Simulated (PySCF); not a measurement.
System: C₄H₁₀AlNS.

Input file:

```
{"job": {"kind": "nmr", "xc": "PBE0", "basis": "pcSseg-1"}, "charge": 0, "multiplicity": 1}
C      2.639082    -0.820093     0.116961
Al     0.855505    -0.780051     0.999223
S     -0.516090    -0.044997    -0.963715
C     -0.012599     1.694845    -0.886093
C     -2.002184     0.020888     0.110276
C     -2.892735    -1.048946    -0.240549
N     -3.606887    -1.892504    -0.528453
H      2.974510     0.133617    -0.311908
H      2.701379    -1.556036    -0.696282
H      3.418517    -1.107651     0.833927
H     -0.067848    -2.017021     1.242429
H      0.394665     0.459353     1.867015
H     -0.828208     2.321542    -1.234806
H      0.280905     1.953759     0.130059
H      0.836223     1.796414    -1.554824
H     -2.495321     0.980884    -0.051088
H     -1.685913    -0.081973     1.157916
```

Launched as:

```sh
OMP_NUM_THREADS=1 python probes_run.py task.json out
```

Geometry: GFN2-xTB.

Theory: PySCF, PBE0/pcSseg-1, SCF density, gas phase, non-relativistic.

Question: What can the converged electron density and electron localisation function tell about the bonding?

Answer: C–S (1.83 Å): ρ at the midpoint is about 1.2 e/Å³; the ELF peaks at about 0.90 between the atoms, as expected for a covalent bond.
C–Al (1.99 Å): ρ at the midpoint is about 0.67 e/Å³; the ELF peaks at about 0.95 between the atoms: a polar covalent bond.
Al–S (2.50 Å): ρ at the midpoint is about 0.38 e/Å³, with its minimum of 0.23 e/Å³ about 0.9 Å from Al; the ELF peaks at about 0.95 between the atoms (a shared but strongly polarised pair).
C–H (1.10 Å): the density is about 1.9 e/Å³ at the midpoint; the ELF climbs to about 1 towards the hydrogen, as it does in any bond to H; a covalent bond by its length.

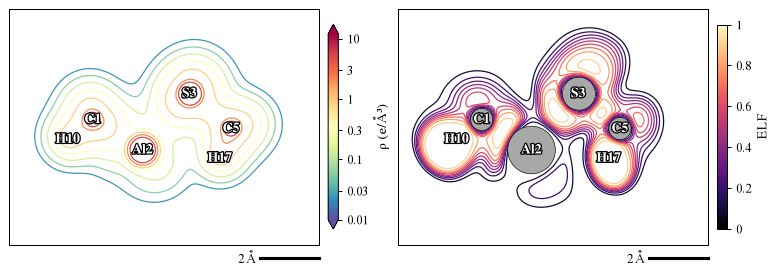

Computed electron density and electron localisation function on the plane of atoms Al2, S3 and C5, in this order. Grey discs cover the atomic cores in the ELF map. 

The PBE0/pcSseg-1 NMR shielding run behind this (17 atoms in its input) took 58 s of wall time on one thread of Arm Neoverse N1, with a peak memory of 0.83 GiB. The host was shared with other jobs, which can slow a run.
